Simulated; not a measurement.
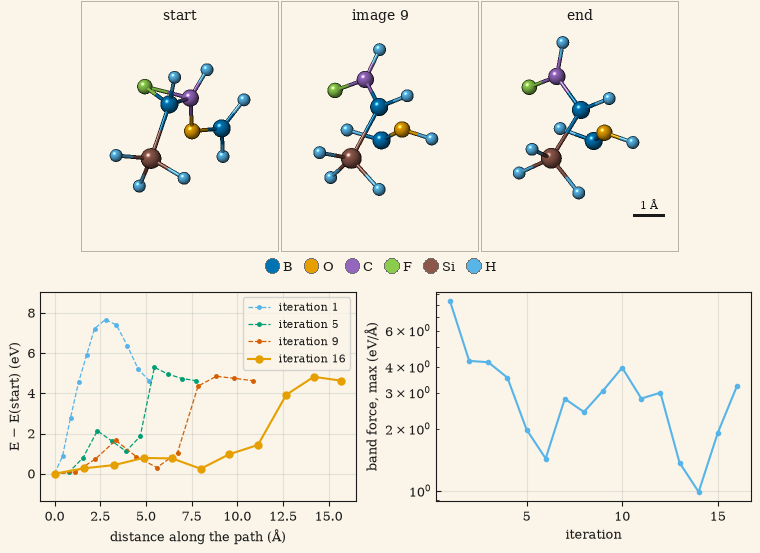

A search for the minimum-energy path of CH₇B₂FOSi by the nudged elastic band. Images are numbered from 0 (start) to 10 (end). The plot follows the band through its iterations. The picture is a ball-and-stick view, seen from a free direction.

Method: RKS PBE-D4/STO-3G. Settings: 9 movable images; climbing image; force threshold 0.05 eV/Å; iteration limit 16; starting path through a guess of the saddle point.

Did the band converge, and can the barrier be trusted?

The result isn't final. The band hadn't converged when the run stopped after 16 iterations. The largest component of the band force went from 8.3 to 3.2 eV/Å. The barrier read from it is provisional: over the last two iterations the highest image moved from 4.91 eV to 4.82 eV. The first iteration put the highest image at 7.67 eV. The energy climbs by 4.82 eV to image 9 and then falls by 0.19 eV, so the end point sits at +4.63 eV. The profile has 2 maxima (images 3, 9) with a dip at image 5 (+0.25 eV), which on an unconverged band is provisional.

Limits of the set-up: STO-3G is a minimal basis, so the numbers are rough.

The run took 9.1 min on 1 thread of Intel(R) Xeon(R) Platinum 8259CL CPU @ 2.50GHz (Skylake/Cascade Lake) (shared host), peak memory 0.22 GiB.
